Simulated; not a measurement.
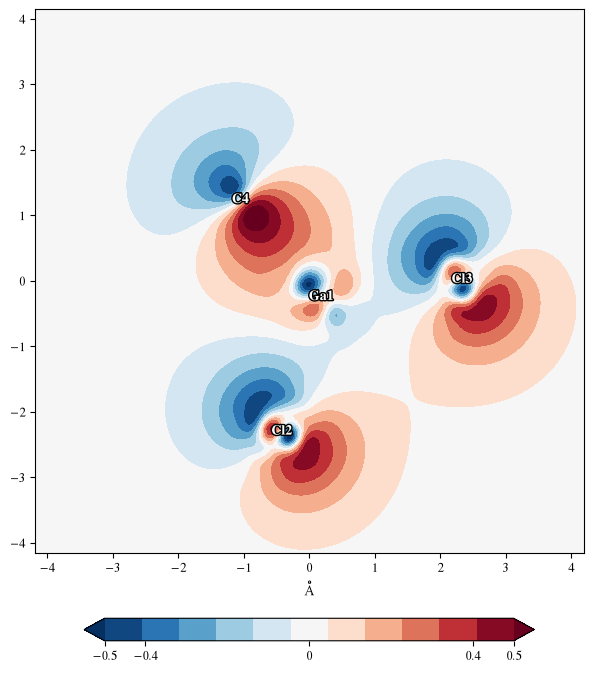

*CH3Cl2Ga. The HOMO on the plane of atoms Cl3, Ga1 and C4 (values in Å⁻³ᐟ²; the overall sign is arbitrary).*

Geometry: r2SCAN-D4/def2-SVP.

Computed with an electronic-structure code, RKS PBE0-D4/def2-TZVP.

```json
{"atom": "Ga", "x (Å)": "0.4633", "y (Å)": "0.8096", "z (Å)": "0.0046"}
{"atom": "Cl", "x (Å)": "2.6074", "y (Å)": "0.9256", "z (Å)": "0.0234"}
{"atom": "Cl", "x (Å)": "-0.5079", "y (Å)": "2.7239", "z (Å)": "-0.0474"}
{"atom": "C", "x (Å)": "-0.5039", "y (Å)": "-0.8715", "z (Å)": "0.0143"}
{"atom": "H", "x (Å)": "-0.5842", "y (Å)": "-1.2380", "z (Å)": "-1.0210"}
{"atom": "H", "x (Å)": "-1.5158", "y (Å)": "-0.7299", "z (Å)": "0.4187"}
{"atom": "H", "x (Å)": "0.0411", "y (Å)": "-1.6196", "z (Å)": "0.6074"}
```

Question: Where does this orbital lie, and at what energy?

Answer: By Hirshfeld shares it lies mainly on Cl2 (about 30 %), Cl3 (about 30 %), C4 (about 20 %) and Ga1 (about 10 %). Its energy is −8.80 eV.

The PBE0-D4/def2-TZVP single point behind this (7 atoms in its input) took 2.8 s of wall time on 4 threads of Arm Neoverse V2. The command was `dft run in.yaml --threads 4 --pin off --events-out ev --progress --plain --max-ram 3916MiB`. The host was shared, so the time is rough. The program was a development build.
